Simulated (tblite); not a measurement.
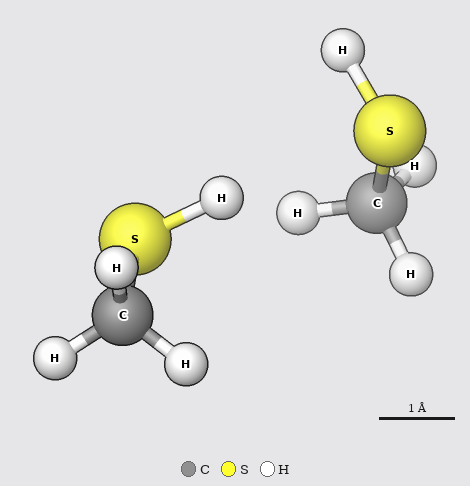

Fig. 1: The starting structure (ball-and-stick view, seen at a tilt).

**Molecular dynamics, with input and output: C2H8S2 (part 1 of 2)**

- system: C2H8S2, SMILES CS.CS
- method: GFN2-xTB Langevin dynamics, gas phase (tblite 0.8.0)

## Input file
```
{"job": {"kind": "md", "xc": "GFN2-xTB", "basis": "xTB", "temperature": 400.0, "steps": 4000}, "charge": 0, "multiplicity": 1, "parts": [{"atoms": "0-5", "charge": 0, "multiplicity": 1}, {"atoms": "6-11", "charge": 0, "multiplicity": 1}]}
C     -0.485171     0.037525     0.022019
S      1.099359     0.007903    -0.868882
H     -0.621951     1.009023     0.486738
H     -0.498233    -0.752239     0.766712
H     -1.259444    -0.135034    -0.718331
H      1.867870     0.176932     0.210279
C      4.168157    -1.769319     0.398523
S      4.003276    -0.303192     1.466924
H      5.219847    -1.983561     0.238156
H      3.654223    -1.591598    -0.541410
H      3.698023    -2.590245     0.930229
H      4.604659     0.549146     0.640289
```

The first line tells a small driver script what to run in tblite; the rest is the geometry in Å.

Launched with:
```bash
OMP_NUM_THREADS=1 python <driver script> task.json out
```

## Output
```
t/fs     T/K      E/eV
    0.0   334.3   -403.50782
   75.0   326.6   -403.14166
  150.0   300.8   -403.00322
  225.0   352.4   -402.81183
  300.0   334.1   -402.86454
  375.0   365.9   -402.93733
  450.0   469.7   -403.05264
  525.0   238.4   -402.93487
  600.0   359.4   -403.20127
  675.0   325.4   -402.97688
  750.0   289.8   -403.18588
  825.0   292.2   -403.02071
  900.0   349.3   -402.87481
  975.0   399.9   -403.07433
 1050.0   424.8   -403.14351
 1125.0   467.2   -402.78475
 1200.0   426.4   -403.16123
 1275.0   279.1   -402.94867
 1350.0   474.0   -403.16038
 1425.0   431.9   -403.06044
 1500.0   271.3   -402.90457
 1575.0   349.3   -403.08897
 1650.0   262.4   -402.87678
 1725.0   321.2   -403.11903
 1800.0   343.3   -402.88683
 1875.0   450.5   -403.06086
 1950.0   422.5   -402.95153
```

## Trajectory as extended XYZ (Å, eV, eV/Å), 27 frames, from step=0 to step=3900
```
12
Properties=species:S:1:pos:R:3:forces:R:3 step=0 time_fs=0.0 energy=-403.50782 temperature=334.3
C    -2.6061    0.6496   -0.2306    0.0000  -0.0040   0.0050
S    -1.0215    0.6200   -1.1215    0.0020  -0.0020   0.0070
H    -2.7428    1.6211    0.2341   -0.0020   0.0050   0.0010
H    -2.6191   -0.1402    0.5141    0.0020  -0.0020  -0.0050
H    -3.3803    0.4770   -0.9709   -0.0090   0.0030  -0.0020
H    -0.2530    0.7890   -0.0423   -0.0030   0.0010  -0.0140
C     2.0473   -1.1573    0.1459   -0.0030  -0.0020  -0.0050
S     1.8824    0.3089    1.2143    0.0020   0.0010   0.0130
H     3.0990   -1.3715   -0.0144    0.0010   0.0000  -0.0020
H     1.5333   -0.9795   -0.7940    0.0020  -0.0020  -0.0020
H     1.5771   -1.9782    0.6776    0.0050   0.0040   0.0040
H     2.4838    1.1612    0.3877    0.0030  -0.0030   0.0000
12
Properties=species:S:1:pos:R:3:forces:R:3 step=150 time_fs=75.0 energy=-403.14166 temperature=326.6
C    -2.7669    0.5545   -0.3674    0.6670  -0.4370  -1.0470
S    -0.9491    0.6038   -0.7645   -0.5340   0.1180   0.4330
H    -3.0260    0.5275    0.6749    0.3140  -0.3730   0.2040
H    -3.0952   -0.2924   -0.9830   -0.3520   0.1450   0.6550
H    -3.1744    1.4546   -0.7821   -0.1430   0.4690  -0.2830
H    -0.4811   -0.0558    0.2993   -0.3010   0.0860  -0.1330
C     2.1676   -0.9111    0.1183    1.0090   1.1900  -1.2190
S     1.8137    0.6303    0.9904   -0.0600   0.0350   0.8970
H     3.2622   -1.0138    0.0525   -0.5330  -0.4340   0.3620
H     1.7913   -0.8184   -0.8982   -0.1500  -0.0640  -0.0380
H     1.6210   -1.6309    0.6409   -0.2230  -1.3440   0.6680
H     2.3727    1.3918    0.1063    0.3070   0.6080  -0.4990
12
Properties=species:S:1:pos:R:3:forces:R:3 step=300 time_fs=150.0 energy=-403.00322 temperature=300.8
C    -2.9465    0.7861   -0.5636    1.2000   1.8030  -0.7210
S    -1.1266    0.6507   -0.5856    0.5510   0.7610  -0.3560
H    -3.3114    0.6487    0.4017   -0.5920  -0.5540   1.3570
H    -3.2099    0.0714   -1.2924   -1.0520  -0.4260  -0.5900
H    -3.1471    1.8601   -0.8320    0.0670  -1.1620  -0.1530
H    -0.8971   -0.2874    0.2951   -0.2380  -0.4110   0.4340
C     2.1983   -0.9452    0.1072    1.5520   0.5580   0.6490
S     1.9287    0.7180    1.0055    0.5430  -1.0450  -2.0530
H     3.1783   -0.8661   -0.4290   -0.8950   0.1070   0.3610
H     1.4097   -1.1497   -0.5892   -0.3340   0.0500  -0.0050
H     2.3475   -1.7309    0.8506   -0.4390   0.2160  -0.0630
H     2.2140    1.2823   -0.2223   -0.3620   0.1020   1.1390
12
Properties=species:S:1:pos:R:3:forces:R:3 step=450 time_fs=225.0 energy=-402.81183 temperature=352.4
C    -3.0940    0.7203   -0.6432    1.0560   0.7350  -1.2110
S    -1.2572    0.5904   -0.5011   -0.0470  -0.3150  -0.4090
H    -3.4787    1.4192    0.0598   -0.3040  -0.0810   0.6960
H    -3.4505   -0.2763   -0.6718   -0.5100  -0.7150   0.6660
H    -3.2959    1.1174   -1.6425    0.1540   0.1570   0.0120
H    -0.9463    1.3913    0.5012   -0.3460   0.2090   0.2520
C     2.2963   -0.8827    0.1347   -0.8850  -0.4470  -1.5700
S     2.1682    0.5453    1.1364    0.2760   0.6260   2.7150
H     3.3141   -0.9327   -0.1408    1.0770   0.4930  -1.6350
H     1.4858   -0.7853   -0.6277    1.1420  -0.4470   0.2650
H     2.2744   -1.8309    0.6129   -1.1810  -0.5800   1.2020
H     1.5985    1.4089    0.3690   -0.4300   0.3650  -0.9840
12
Properties=species:S:1:pos:R:3:forces:R:3 step=600 time_fs=300.0 energy=-402.86454 temperature=334.1
C    -3.0181    0.8026   -0.7752    1.7960  -0.1660  -2.3150
S    -1.2064    0.7293   -0.3494   -0.3300   0.0850  -0.1940
H    -3.2838    1.8144   -1.0979   -0.0250  -0.4560   0.4040
H    -3.5435    0.3469   -0.0262   -1.3500  -0.3300   2.0650
H    -3.1200    0.0767   -1.6155    0.1700   0.7770   0.1240
H    -1.2647    0.6203    0.9788   -0.2140   0.0770  -0.0730
C     2.4724   -0.9927    0.4137    0.7230   0.7000  -0.0600
S     2.6096    0.5200    1.5186    0.2110   0.0220  -1.3330
H     3.0248   -0.6599   -0.4768   -0.8760  -0.1250  -0.1040
H     1.3761   -1.0843    0.3342    0.9330  -0.6010  -0.3820
H     3.0931   -1.8591    0.7144   -1.0260   0.4570   0.6210
H     2.5473    1.3315    0.3827   -0.0130  -0.4410   1.2470
12
Properties=species:S:1:pos:R:3:forces:R:3 step=750 time_fs=375.0 energy=-402.93733 temperature=365.9
C    -2.8396    0.9727   -0.7595    0.9670  -0.7410   0.9960
S    -0.9320    0.9168   -0.5881   -1.1990   0.5030  -0.0500
H    -3.3773    1.3619    0.1230    0.7130   0.1230  -0.4070
H    -3.0102   -0.0942   -0.7948   -0.5420  -0.0610  -0.3930
H    -3.1220    1.4892   -1.6596    0.2090   0.0380  -0.0960
H    -0.8818   -0.1245    0.2477   -0.1200   0.1300  -0.0430
C     2.8842   -1.1523    0.7327   -0.0810   0.0120   0.2030
S     2.8143    0.3321    1.7969    0.3040   0.1140  -0.0450
H     2.2400   -0.9251   -0.1242    0.1370  -0.5870   0.3010
H     2.5176   -1.8342    1.4816   -0.5480  -0.9070  -0.6040
H     3.8830   -1.4928    0.4198   -0.3780   0.5790   0.2250
H     3.8687    0.8005    1.2035    0.5400   0.7960  -0.0870
12
Properties=species:S:1:pos:R:3:forces:R:3 step=900 time_fs=450.0 energy=-403.05264 temperature=469.7
C    -2.1841    1.5225   -0.4760   -1.9470   0.2150  -2.0130
S    -0.4919    1.0770   -0.7061    1.0940  -0.4200  -0.0470
H    -2.6315    1.3036    0.4892    0.3350   0.0890  -0.1660
H    -2.7413    0.9448   -1.2963    0.3700   0.7080   1.1790
H    -2.2552    2.5884   -0.7684   -0.2880  -0.4380   0.5100
H    -0.3199    0.8048    0.5557    0.4760  -0.1730   0.5510
C     2.9813   -1.4317    0.7054    0.3710  -0.0840   2.2190
S     2.8911   -0.0582    1.9940    0.2800  -0.7520  -0.1900
H     2.0349   -1.5302    0.2451   -0.7650  -0.0040  -0.2650
H     3.3215   -2.3769    1.1783   -0.3510   0.6750  -0.2300
H     3.7087   -1.0381    0.0741    1.0250   0.2070  -1.3590
H     4.2118   -0.0875    2.3238   -0.6000  -0.0220  -0.1900
12
Properties=species:S:1:pos:R:3:forces:R:3 step=1050 time_fs=525.0 energy=-402.93487 temperature=238.4
C    -1.8951    1.9648   -0.0773    0.2240   0.4140  -1.9550
S    -0.3304    1.1516   -0.7606   -0.7160   0.0100   0.3570
H    -2.2266    1.5831    0.9035    0.4600   0.4890  -0.7370
H    -2.6405    1.7664   -0.9102    0.6780  -0.3330   1.1840
H    -1.7084    3.0513   -0.2421   -0.1230  -0.7260   1.0560
H     0.6658    1.6333    0.0035   -0.4900   0.1160   0.1180
C     2.7928   -1.4678    0.5665    0.0180  -2.1320   0.4400
S     3.0007   -0.4874    2.0265   -0.4550   0.7560   1.5770
H     1.7689   -1.8018    0.3809    0.0310   0.5640   0.2220
H     3.3709   -2.4016    0.7142   -0.0930   0.5590  -0.3860
H     3.1623   -0.8354   -0.1747    0.4610   0.3550  -1.7110
H     4.2359   -0.8496    2.3651    0.0050  -0.0720  -0.1650
12
Properties=species:S:1:pos:R:3:forces:R:3 step=1200 time_fs=600.0 energy=-403.20127 temperature=359.4
C    -1.6883    2.4310   -0.0206    0.4940   0.2420  -1.8000
S    -0.1981    1.5486   -0.6400   -0.5000  -0.7310   0.0030
H    -1.4776    2.7449    0.9639   -0.1190   0.2600   0.9610
H    -2.5057    1.7325   -0.1226   -0.0990   0.0270   0.2080
H    -1.8159    3.2843   -0.7172   -0.1890  -0.4150   0.5730
H     0.6057    2.5690   -0.5993    0.4360   0.5940   0.0620
C     2.8358   -1.1707    0.3744   -1.9030  -1.8030   0.8460
S     3.3690   -0.5551    2.0140    0.2000  -0.2020  -0.4240
H     1.6989   -1.3854    0.5359    1.8710   0.4570  -0.3780
H     3.2898   -2.1520    0.0664   -0.1560   1.0720   0.5030
H     2.9503   -0.4218   -0.3642    0.1270   0.5560  -0.5550
H     4.6409   -0.2797    1.6905   -0.1620  -0.0570   0.0010
12
Properties=species:S:1:pos:R:3:forces:R:3 step=1350 time_fs=675.0 energy=-402.97688 temperature=325.4
C    -1.6225    2.7806   -0.2137    1.2210   1.2830  -0.4100
S    -0.1137    1.8274   -0.4489    0.3080  -0.3940  -0.2100
H    -1.2551    3.7790    0.0454   -0.4550  -0.0440   0.1940
H    -2.1740    2.3529    0.5543   -0.9800  -0.6300   1.2420
H    -2.1575    2.8363   -1.1310   -0.5360  -0.1150  -0.6100
H     0.2476    2.6764   -1.3948    0.4580  -0.1210  -0.2060
C     2.7563   -1.3672    0.4218   -1.4980   0.2640   0.5810
S     3.6749   -0.5700    1.8398    0.1540  -0.4760  -1.5210
H     1.7229   -1.2137    0.8748    0.9650  -0.8170  -1.0450
H     3.0448   -2.4168    0.2437   -0.2490   0.4600   0.7050
H     2.7624   -0.9078   -0.5859    0.3500   0.4270   0.9640
H     4.8109   -0.6202    1.1502    0.2640   0.1640   0.3140
12
Properties=species:S:1:pos:R:3:forces:R:3 step=1500 time_fs=750.0 energy=-403.18588 temperature=289.8
C    -1.6196    3.0888    0.1443    1.1520  -0.5080  -0.4080
S    -0.0569    2.1782   -0.2594    0.0730  -0.2520   0.2560
H    -1.3424    4.1050    0.3453   -0.0830   0.3450   0.3810
H    -2.0008    2.5282    0.9827   -0.1740   0.2360   0.1930
H    -2.2546    3.0358   -0.7053   -0.6060  -0.1070  -0.5050
H     0.1988    2.4913   -1.5336   -0.3500   0.2640   0.0820
C     2.7814   -1.3411    0.4881   -0.1350   0.0610  -0.5650
S     3.9519   -0.6789    1.6706    0.0400   0.8180   1.1730
H     1.7776   -1.3639    0.9377    0.6290  -0.0890  -0.0750
H     3.1885   -2.3055    0.2579   -0.4060  -0.6990  -0.2240
H     2.7569   -0.7406   -0.4209   -0.0500   0.1170   0.0990
H     5.1281   -0.9135    1.1025   -0.0900  -0.1870  -0.4040
12
Properties=species:S:1:pos:R:3:forces:R:3 step=1650 time_fs=825.0 energy=-403.02071 temperature=292.2
C    -1.4452    3.0248    0.7120    0.9350   1.6100  -0.2630
S     0.0025    2.3367   -0.1723    0.1240  -0.3190   0.2280
H    -1.2730    4.1337    0.7275   -0.3460  -0.8190  -0.0360
H    -1.3936    2.7026    1.7484   -0.3110  -0.3750  -0.3320
H    -2.3248    2.7957    0.1305   -0.2490  -0.1980   0.3900
H    -0.0781    3.0674   -1.2794   -0.1330   0.0780   0.0170
C     2.6699   -1.4416    1.0319    1.5260   0.1190   0.8420
S     4.3471   -0.7175    1.7691   -1.9250  -0.7560  -0.3080
H     1.9970   -1.9684    1.7023    0.6960   0.0700   0.4300
H     3.0499   -2.0881    0.2763    0.0250  -0.5290  -0.4790
H     2.1316   -0.6415    0.6132   -0.3850   1.0750  -0.4430
H     4.5400    0.0343    0.6955    0.0440   0.0460  -0.0450
12
Properties=species:S:1:pos:R:3:forces:R:3 step=1800 time_fs=900.0 energy=-402.87481 temperature=349.3
C    -1.3202    3.1487    1.0080   -1.6340   1.4900   0.8420
S    -0.0035    2.4544    0.0584    0.4670   0.9400  -1.3750
H    -1.1506    4.2567    1.0623   -0.0190  -0.9320   0.3770
H    -1.4018    2.7272    2.0318    0.1520   0.1770  -0.8120
H    -2.2905    3.0554    0.4681    0.5500  -0.3190   0.4410
H    -0.1237    3.5591   -0.8186    0.5020  -1.3760   0.5360
C     2.5807   -0.9161    1.4715   -2.3990  -1.1050  -1.0770
S     4.2886   -0.6623    1.5782    1.5730   2.1460  -0.3110
H     2.5372   -2.0170    1.5778   -0.5290   0.3710   0.1140
H     2.1404   -0.6974    0.4204    0.6520   0.0020   1.7400
H     2.0147   -0.4358    2.2992    0.3050  -0.2340  -0.7650
H     4.2031    0.7124    1.2950    0.3780  -1.1600   0.2900
12
Properties=species:S:1:pos:R:3:forces:R:3 step=1950 time_fs=975.0 energy=-403.07433 temperature=399.9
C    -1.2295    3.4736    1.2493   -0.0810   1.1930  -0.6520
S     0.1554    2.9981    0.0920   -0.1170  -0.0170   0.8490
H    -1.1353    4.5417    1.5784    0.1500  -0.8570  -0.4700
H    -1.2258    2.8663    2.1411    0.1690  -0.3490  -0.1700
H    -2.1571    3.3736    0.6794    0.1860  -0.1280   0.3140
H    -0.3705    3.2758   -1.0963   -0.2870   0.1380   0.1520
C     2.4564   -0.2871    1.8797    0.6770   2.0460   1.0330
S     4.2482   -0.4605    1.4465   -0.8310  -1.4570  -0.7540
H     1.9369   -1.0529    1.3781   -0.4120  -0.4970  -0.9850
H     2.2183    0.7730    1.5399   -0.2170  -1.5040   0.4900
H     2.2252   -0.4492    2.9605    0.5940   0.4370  -0.7030
H     4.8249    0.4113    2.1865    0.1700   0.9970   0.8980
```

The tblite run behind this (12 atoms in its input) needed 29 s (wall time) on one thread of Arm Neoverse N1, with a peak memory of 0.18 GiB. The host was shared with other jobs, which can slow a run.
